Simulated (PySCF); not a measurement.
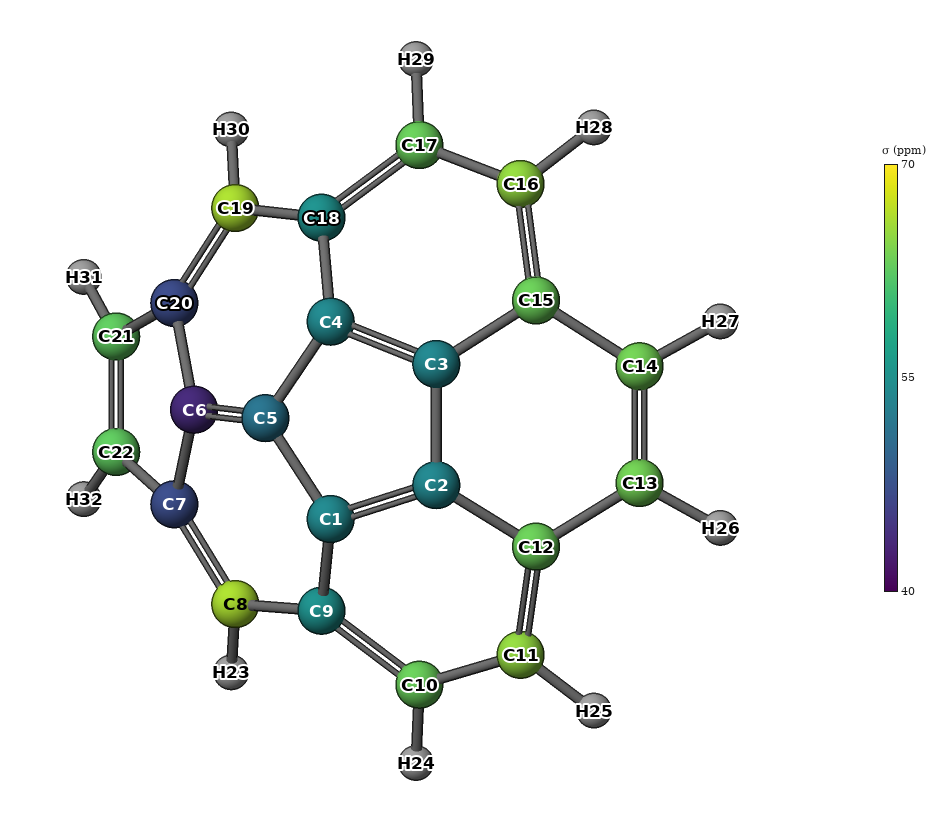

Atoms are coloured by their isotropic NMR shieldings (C only, the others grey). The geometry was computed by an optimisation with GFN2-xTB. No frequency run is at hand to confirm it as a minimum. Properties computed with GIAO KT3/pcSseg-1 NMR shielding, non-relativistic, gas phase (PySCF 2.14.0).

Which C atom is the most shielded (lowest chemical shift)?

C8, C19 (66.2 ppm).

Which C atom is the least shielded (highest chemical shift)?

C6 (43.6 ppm).

How wide is the range of C shifts?

22.6 ppm.

Give the isotropic NMR shieldings of the C atoms atom by atom.

| atom | σ (ppm) |
| --- | --- |
| C1 | 54.0 |
| C2 | 53.8 |
| C3 | 53.8 |
| C4 | 54.0 |
| C5 | 51.5 |
| C6 | 43.6 |
| C7 | 47.0 |
| C8 | 66.2 |
| C9 | 55.0 |
| C10 | 63.2 |
| C11 | 65.2 |
| C12 | 63.3 |
| C13 | 63.6 |
| C14 | 63.6 |
| C15 | 63.2 |
| C16 | 65.2 |
| C17 | 63.2 |
| C18 | 55.0 |
| C19 | 66.2 |
| C20 | 47.0 |
| C21 | 62.7 |
| C22 | 62.7 |

The KT3/pcSseg-1 NMR shielding run behind this (32 atoms in its input) took 56 s of wall time on one thread of Arm Neoverse V1, with a peak memory of 0.65 GiB. The host was shared, so the time is rough.
